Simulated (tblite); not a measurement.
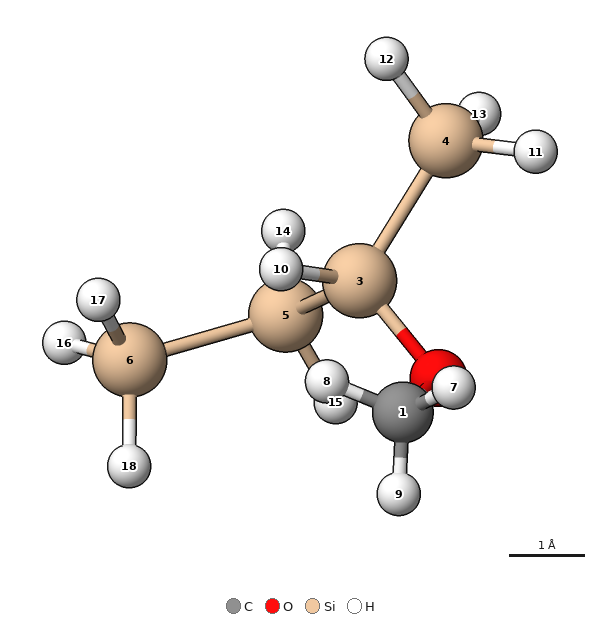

The starting structure (ball-and-stick view, seen at a tilt; atoms are numbered from 1 in the order of the input). Bond lengths as drawn: C–H 1.10 to 1.12 Å, C–O 1.40 Å, H–Si 1.45 to 1.49 Å, O–Si 1.74 Å and Si–Si 2.21 to 2.24 Å.

# CH12OSi4: geometry relaxation (part 1 of 3)

- system: CH12OSi4
- method: GFN2-xTB geometry optimisation, gas phase (tblite 0.8.0)

It belongs to a series of runs on one base structure; here: H on Si replaced by OCH3.

## Input file
```
{"job": {"kind": "relax", "xc": "GFN2-xTB", "basis": "xTB"}, "charge": 0, "multiplicity": 1}
C     -1.187200     2.290800     0.006200
O     -1.241900     1.200700    -0.867000
Si    -0.594100    -0.130100     0.046000
Si    -2.195500    -1.627900     0.354600
Si     1.192200    -0.918100    -0.981900
Si     2.974500    -0.194700     0.157900
H     -2.217200     2.526500     0.381900
H     -0.525700     2.032200     0.867700
H     -0.773100     3.165900    -0.516800
H     -0.169200     0.327000     1.385800
H     -3.517400    -0.984300     0.224800
H     -2.129200    -2.170800     1.742700
H     -2.144000    -2.698500    -0.623800
H      1.230900    -2.384600    -1.051400
H      1.263300    -0.330300    -2.349000
H      4.116500    -1.078800    -0.052400
H      2.595600    -0.175400     1.573400
H      3.312700     1.156700    -0.310400
```

The first line tells a small driver script what to run in tblite; the rest is the geometry in Å.

Machine: 1 CPU thread, shared host.

Launch command:
```bash
OMP_NUM_THREADS=1 python <driver script> task.json out
```

## What the program printed
```
step      E/eV     max force
  0    -522.69015    2.550
  1    -522.93125    1.636
  2    -523.08315    1.560
  3    -523.16046    1.230
  4    -523.39368    0.980
  5    -523.46606    0.905
  6    -523.52703    0.676
  7    -523.55728    0.494
  8    -523.59800    0.607
  9    -523.63159    0.497
 10    -523.65671    0.382
 11    -523.67321    0.423
 12    -523.68577    0.353
 13    -523.69380    0.225
 14    -523.69879    0.140
 15    -523.70148    0.106
 16    -523.70362    0.120
 17    -523.70619    0.147
 18    -523.70881    0.154
 19    -523.71091    0.113
 20    -523.71267    0.118
 21    -523.71454    0.112
 22    -523.71680    0.143
 23    -523.71938    0.156
 24    -523.72180    0.124
 25    -523.72371    0.114
 26    -523.72536    0.140
 27    -523.72715    0.156
 28    -523.72918    0.126
 29    -523.73161    0.132
 30    -523.73460    0.166
 31    -523.73807    0.161
 32    -523.74175    0.141
 33    -523.74530    0.143
 34    -523.74864    0.149
 35    -523.75201    0.197
 36    -523.75538    0.180
 37    -523.75845    0.148
 38    -523.76133    0.142
 39    -523.76438    0.140
 40    -523.76732    0.172
 41    -523.76924    0.122
 42    -523.77017    0.073
 43    -523.77078    0.061
 44    -523.77161    0.083
 45    -523.77298    0.121
 46    -523.77476    0.111
 47    -523.77654    0.100
 48    -523.77824    0.105
 49    -523.78031    0.159
 50    -523.78293    0.198
 51    -523.78683    0.176
 52    -523.78969    0.119
 53    -523.79227    0.122
 54    -523.79497    0.142
 55    -523.79892    0.169
 56    -523.80147    0.244
 57    -523.80654    0.177
 58    -523.80988    0.133
 59    -523.81492    0.157
 60    -523.81756    0.153
 61    -523.82160    0.133
 62    -523.82444    0.128
 63    -523.82798    0.163
 64    -523.83195    0.198
 65    -523.83552    0.186
 66    -523.83848    0.209
 67    -523.84056    0.078
 68    -523.84167    0.057
 69    -523.84216    0.059
 70    -523.84320    0.078
 71    -523.84410    0.083
 72    -523.84504    0.071
 73    -523.84573    0.070
 74    -523.84635    0.068
 75    -523.84694    0.049
 76    -523.84738    0.043
 77    -523.84763    0.036
 78    -523.84776    0.026
 79    -523.84790    0.027
 80    -523.84809    0.029
 81    -523.84833    0.039
 82    -523.84856    0.041
 83    -523.84873    0.031
 84    -523.84882    0.020
 85    -523.84889    0.017
 86    -523.84895    0.024
 87    -523.84902    0.024
 88    -523.84912    0.028
 89    -523.84922    0.022
 90    -523.84930    0.025
 91    -523.84939    0.024
 92    -523.84950    0.029
 93    -523.84963    0.035
 94    -523.84976    0.025
 95    -523.84985    0.022
 96    -523.84993    0.019
 97    -523.85004    0.033
 98    -523.85024    0.049
 99    -523.85053    0.053
100    -523.85079    0.037
101    -523.85096    0.028
102    -523.85110    0.031
103    -523.85130    0.051
104    -523.85168    0.071
105    -523.85225    0.073
106    -523.85279    0.049
107    -523.85310    0.036
108    -523.85325    0.034
109    -523.85342    0.038
110    -523.85376    0.051
111    -523.85434    0.057
112    -523.85510    0.057
113    -523.85565    0.046
114    -523.85604    0.051
115    -523.85631    0.048
116    -523.85661    0.034
117    -523.85691    0.039
118    -523.85728    0.051
119    -523.85766    0.051
120    -523.85811    0.047
121    -523.85857    0.049
122    -523.85897    0.048
123    -523.85925    0.046
124    -523.85956    0.043
125    -523.86005    0.049
126    -523.86084    0.076
127    -523.86154    0.110
128    -523.85832    0.225
129    -523.86313    0.059
130    -523.86371    0.048
131    -523.86486    0.069
132    -523.86522    0.058
133    -523.86605    0.062
134    -523.86663    0.063
135    -523.86723    0.067
136    -523.86779    0.060
137    -523.86838    0.062
138    -523.86901    0.059
139    -523.86972    0.060
140    -523.87057    0.081
141    -523.87130    0.066
142    -523.87191    0.081
143    -523.87259    0.055
144    -523.87320    0.049
145    -523.87357    0.047
146    -523.87391    0.041
147    -523.87415    0.036
148    -523.87435    0.025
149    -523.87447    0.024
150    -523.87454    0.024
151    -523.87460    0.020
152    -523.87466    0.018
153    -523.87473    0.020
154    -523.87480    0.018
155    -523.87489    0.020
156    -523.87498    0.020
157    -523.87508    0.023
158    -523.87517    0.028
159    -523.87528    0.028
160    -523.87539    0.021
161    -523.87549    0.020
162    -523.87558    0.020
163    -523.87567    0.023
164    -523.87579    0.023
165    -523.87591    0.022
166    -523.87604    0.024
167    -523.87615    0.026
168    -523.87627    0.030
169    -523.87644    0.032
170    -523.87672    0.039
171    -523.87714    0.050
172    -523.87762    0.055
173    -523.87804    0.056
174    -523.87838    0.064
175    -523.87867    0.058
176    -523.87891    0.038
177    -523.87906    0.038
178    -523.87916    0.032
179    -523.87926    0.022
180    -523.87944    0.024
181    -523.87958    0.026
182    -523.87976    0.023
183    -523.87986    0.016
184    -523.87992    0.019
185    -523.87999    0.022
186    -523.88007    0.030
187    -523.88016    0.028
188    -523.88025    0.022
189    -523.88034    0.028
190    -523.88047    0.034
191    -523.88060    0.030
192    -523.88072    0.026
193    -523.88079    0.019
194    -523.88085    0.019
195    -523.88090    0.015
196    -523.88099    0.019
197    -523.88103    0.017
198    -523.88110    0.018
199    -523.88115    0.014
200    -523.88118    0.011
201    -523.88122    0.013
202    -523.88126    0.016
203    -523.88130    0.017
204    -523.88135    0.016
205    -523.88139    0.017
206    -523.88143    0.017
207    -523.88147    0.016
208    -523.88150    0.013
209    -523.88154    0.011
210    -523.88156    0.010
```

## Trajectory as extended XYZ (Å, eV, eV/Å), 27 of the 211 frames kept, from step=0 to step=210
```
18
Properties=species:S:1:pos:R:3:forces:R:3 step=0 energy=-522.69015
C    -1.1872    2.2908    0.0062   -0.2860   0.7600   0.3590
O    -1.2419    1.2007   -0.8670    1.1010  -1.2620   1.9230
Si   -0.5941   -0.1301    0.0460   -1.1380   1.0050  -1.0390
Si   -2.1955   -1.6279    0.3546   -1.5200  -0.5040   0.7480
Si    1.1922   -0.9181   -0.9819    0.7080  -0.3310  -1.6650
Si    2.9745   -0.1947    0.1579    0.8510   0.2590   0.2210
H    -2.2172    2.5265    0.3819    0.8010  -0.0830  -0.2550
H    -0.5257    2.0322    0.8677   -0.7270   1.1570  -0.5740
H    -0.7731    3.1659   -0.5168   -0.2170  -0.2010   0.1080
H    -0.1692    0.3270    1.3858    0.0650  -0.0630   0.0960
H    -3.5174   -0.9843    0.2248    0.0000  -0.2560   0.0630
H    -2.1292   -2.1708    1.7427   -0.0730  -0.0230  -0.4600
H    -2.1440   -2.6985   -0.6238    0.0240  -0.2410  -0.0250
H     1.2309   -2.3846   -1.0514   -0.1930   0.0390  -0.1490
H     1.2633   -0.3303   -2.3490    0.0100  -0.4120   0.1470
H     4.1165   -1.0788   -0.0524    0.1910   0.1110   0.1780
H     2.5956   -0.1754    1.5734    0.2570   0.1040   0.0880
H     3.3127    1.1567   -0.3104    0.1460  -0.0580   0.2370
18
Properties=species:S:1:pos:R:3:forces:R:3 step=8 energy=-523.59800
C    -1.1866    2.3889    0.0499   -0.0920   0.1150  -0.1480
O    -1.1080    1.1731   -0.6426   -0.0220   0.5760   0.1900
Si   -0.6230   -0.2406    0.0211   -0.1650  -0.0910  -0.1780
Si   -2.3768   -1.6820    0.3853    0.0590   0.0560   0.0680
Si    1.2673   -0.9174   -1.1073   -0.0900   0.0130  -0.0480
Si    3.0665   -0.1925    0.1491    0.0510   0.0120  -0.0380
H    -2.2307    2.5919    0.3321    0.2230  -0.0540  -0.0750
H    -0.5720    2.3920    0.9669   -0.1900  -0.0840  -0.3490
H    -0.8356    3.1902   -0.6153   -0.0810  -0.1770   0.1440
H    -0.1642    0.2358    1.3251    0.2190  -0.0580   0.5160
H    -3.7121   -1.0604    0.2511    0.1310  -0.2890   0.0670
H    -2.2042   -2.2648    1.7357   -0.2330   0.0300  -0.2360
H    -2.1988   -2.7779   -0.5817   -0.2230   0.0130   0.1100
H     1.1883   -2.3931   -1.1540    0.0810   0.0960  -0.1210
H     1.3038   -0.4379   -2.5070    0.0690  -0.1630   0.1270
H     4.2528   -1.0435    0.0259    0.0600   0.0990   0.0480
H     2.7104   -0.1405    1.5792    0.0850  -0.0340  -0.1220
H     3.4142    1.1850   -0.2252    0.1180  -0.0600   0.0430
18
Properties=species:S:1:pos:R:3:forces:R:3 step=16 energy=-523.70362
C    -1.2050    2.4406    0.0363    0.0150  -0.0180   0.0230
O    -1.0784    1.2108   -0.6042   -0.0150   0.0810   0.0150
Si   -0.6291   -0.2214    0.0538   -0.0070  -0.0440  -0.0670
Si   -2.3910   -1.6772    0.3821   -0.0570  -0.0440   0.0380
Si    1.2593   -0.9018   -1.1096    0.0370  -0.0040   0.0090
Si    3.0996   -0.1948    0.1195    0.0410   0.0160   0.0110
H    -2.2489    2.6230    0.3127    0.0550  -0.0020  -0.0870
H    -0.6001    2.4650    0.9473   -0.0200   0.0420  -0.0280
H    -0.8590    3.2273   -0.6409   -0.0820  -0.0760   0.0440
H    -0.1213    0.1477    1.4011    0.0030  -0.0160   0.0950
H    -3.7605   -1.1635    0.2762   -0.0260   0.0230  -0.0180
H    -2.3041   -2.2962    1.7096   -0.0210   0.0090   0.0360
H    -2.2944   -2.8032   -0.5515   -0.0060   0.0120  -0.0570
H     1.2096   -2.3725   -1.2159    0.0200   0.0040   0.0550
H     1.3437   -0.5042   -2.5268    0.0070   0.0580   0.0570
H     4.3171   -1.0037    0.0514    0.0280  -0.0140  -0.0610
H     2.7611   -0.1510    1.5496   -0.0130  -0.0320  -0.0150
H     3.4926    1.1814   -0.2022    0.0410   0.0040  -0.0500
18
Properties=species:S:1:pos:R:3:forces:R:3 step=24 energy=-523.72180
C    -1.2164    2.4457    0.0343   -0.0060  -0.0400  -0.0530
O    -1.0553    1.2068   -0.5798   -0.0100   0.0030   0.0280
Si   -0.6416   -0.2386    0.0731    0.1140   0.0200   0.0450
Si   -2.4201   -1.6857    0.3880   -0.0080   0.0540  -0.0010
Si    1.2763   -0.8891   -1.0746   -0.0560  -0.0020  -0.0400
Si    3.1452   -0.1887    0.1044   -0.0050  -0.0150  -0.0280
H    -2.2704    2.6175    0.2769    0.0670  -0.0390   0.0260
H    -0.6186    2.5088    0.9497   -0.0940   0.0160  -0.0670
H    -0.8873    3.2183   -0.6655    0.0010  -0.0250   0.0480
H    -0.1398    0.0888    1.4415   -0.0410   0.0060   0.0010
H    -3.7859   -1.1708    0.2683   -0.0680   0.0660  -0.0100
H    -2.3571   -2.2962    1.7214   -0.0030  -0.0250  -0.0100
H    -2.3307   -2.7837   -0.5760    0.0140  -0.0610  -0.0250
H     1.2413   -2.3618   -1.1752    0.0130   0.0300   0.0050
H     1.3616   -0.4594   -2.4832   -0.0280  -0.0080   0.0460
H     4.3568   -1.0041   -0.0027    0.0060  -0.0140  -0.0090
H     2.7791   -0.1793    1.5269    0.0930   0.0330   0.0210
H     3.5542    1.1779   -0.2393    0.0110   0.0020   0.0240
18
Properties=species:S:1:pos:R:3:forces:R:3 step=32 energy=-523.74175
C    -1.2451    2.4215    0.0124   -0.0260   0.0210   0.0170
O    -1.0146    1.1729   -0.5513    0.0450   0.0320   0.0820
Si   -0.6384   -0.2651    0.1404    0.0440   0.0650   0.0850
Si   -2.4760   -1.6632    0.3663    0.0560   0.0420   0.0500
Si    1.2866   -0.8669   -1.0192   -0.0580  -0.0060  -0.0210
Si    3.2108   -0.1919    0.0699    0.0540   0.0280   0.0480
H    -2.3066    2.5561    0.2385   -0.0180  -0.0070  -0.0840
H    -0.6868    2.5590    0.9412    0.0590  -0.0990   0.0130
H    -0.9209    3.1826   -0.7009   -0.0780  -0.0060   0.0000
H    -0.1959    0.0388    1.5412   -0.0370   0.0110  -0.1360
H    -3.8304   -1.1045    0.2423    0.0440  -0.0010  -0.0330
H    -2.4359   -2.3066    1.6844   -0.0410  -0.0120   0.0330
H    -2.3684   -2.7650   -0.5921   -0.0460  -0.0210  -0.0730
H     1.2946   -2.3391   -1.1159   -0.0180   0.0050  -0.0630
H     1.3356   -0.3909   -2.4167   -0.0500  -0.0780   0.0540
H     4.4016   -1.0261   -0.0987    0.0120  -0.0370  -0.0260
H     2.9378   -0.1721    1.5093    0.0460   0.0050   0.0880
H     3.6433    1.1668   -0.2630    0.0130   0.0580  -0.0340
18
Properties=species:S:1:pos:R:3:forces:R:3 step=40 energy=-523.76732
C    -1.2900    2.3840   -0.0043   -0.0310  -0.0010   0.0010
O    -0.9328    1.1405   -0.5018    0.0200  -0.0090  -0.0900
Si   -0.6288   -0.2949    0.2260   -0.0140   0.1150   0.1270
Si   -2.5139   -1.6403    0.3522   -0.0060   0.0140   0.0360
Si    1.3114   -0.8436   -0.9131    0.0360  -0.0230  -0.0530
Si    3.3138   -0.1792    0.0601    0.0280   0.0010   0.0090
H    -2.3680    2.4547    0.1621   -0.0340  -0.0710   0.0170
H    -0.7749    2.5785    0.9380   -0.0080   0.0550   0.0490
H    -1.0020    3.1393   -0.7383    0.0230   0.0060   0.0250
H    -0.2715    0.0209    1.6429    0.0160  -0.0060  -0.0680
H    -3.8295   -1.0048    0.1784    0.0340   0.0100   0.0010
H    -2.5733   -2.3232    1.6514   -0.0250   0.0080  -0.0030
H    -2.4496   -2.7110   -0.6444   -0.0030  -0.0330  -0.0590
H     1.3416   -2.3075   -1.0832   -0.0100  -0.0520   0.0130
H     1.2516   -0.3541   -2.3042    0.0260  -0.0140   0.0260
H     4.4425   -1.0687   -0.2443   -0.0350   0.0370   0.0130
H     3.2054   -0.1538    1.5263    0.0060  -0.0110  -0.0300
H     3.7591    1.1695   -0.3153   -0.0220  -0.0270  -0.0150
18
Properties=species:S:1:pos:R:3:forces:R:3 step=48 energy=-523.77824
C    -1.3176    2.3706    0.0002   -0.0070  -0.0790  -0.0050
O    -0.8744    1.1497   -0.4939    0.0740   0.0310   0.0270
Si   -0.6163   -0.2852    0.2569    0.0020   0.0150   0.0580
Si   -2.5135   -1.6321    0.3451    0.0040   0.0680   0.0200
Si    1.3160   -0.8683   -0.8818    0.0790   0.0380   0.0080
Si    3.3375   -0.1804    0.0504    0.0200  -0.0410   0.0050
H    -2.4029    2.3542    0.1392    0.0390   0.0760  -0.0080
H    -0.8391    2.6042    0.9571   -0.0590  -0.0600  -0.0240
H    -1.0436    3.1420   -0.7234   -0.1010  -0.0140   0.0270
H    -0.2653    0.0610    1.6649   -0.0030  -0.0410  -0.0260
H    -3.8014   -0.9483    0.1551   -0.0070   0.0190  -0.0110
H    -2.6441   -2.3257    1.6356    0.0300   0.0120  -0.0530
H    -2.4711   -2.6803   -0.6829    0.0240   0.0190   0.0260
H     1.3400   -2.3357   -1.0529   -0.0100   0.0260   0.0210
H     1.2536   -0.3592   -2.2648    0.0190  -0.0520  -0.0030
H     4.4567   -1.0702   -0.2854   -0.0180   0.0250  -0.0030
H     3.3024   -0.1546    1.5218   -0.0370   0.0060  -0.0640
H     3.7746    1.1646   -0.3529   -0.0490  -0.0490   0.0050
```

Time and hardware: the GFN2-xTB geometry optimisation behind this (18 atoms in its input) took 3.5 s of wall time on one thread of Arm Neoverse N1, with a peak memory of 0.18 GiB. The machine was shared with other jobs, which can slow a run.
